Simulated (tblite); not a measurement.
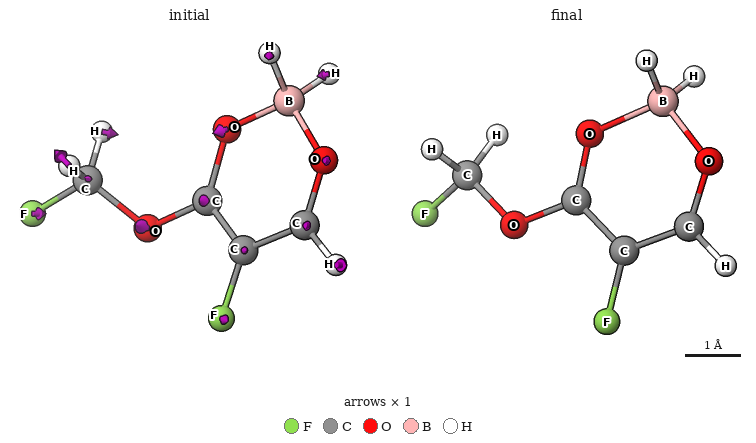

The structure of C4H5BF2O3 before (left) and after (right) a relaxation, at one scale. The purple arrows give the displacements, at their true length.

A ball-and-stick model, seen at a tilt.

Theory: tblite, GFN2-xTB geometry optimisation, gas phase. 

What changed between the two?

An H atom moves most after the best rigid fit: 0.55 Å. Largest moves by element: H 0.55 Å, O 0.54 Å, F 0.32 Å, C 0.28 Å, B 0.08 Å. Near-neighbour distances that change, for instance: C–O 1.375 → 1.260 Å, B–O 1.478 → 1.583 Å, C–O 1.420 → 1.326 Å, C–C 1.328 → 1.409 Å. Among the angles between lasting bonds that change: H–B–H 107.3° → 116.6°, F–C–H 102.8° → 108.7°, C–O–C 113.5° → 118.1°. Groups turn about C–O by about 40°, C–O by about 30°. After 76 geometry steps the energy has fallen by 1.104 eV.

Time and hardware: the GFN2-xTB geometry optimisation behind this (15 atoms in its input) needed 0.37 s (wall time) on one thread of Arm Neoverse V2, with a peak memory of 0.18 GiB. The host was shared with other jobs, which can slow a run.
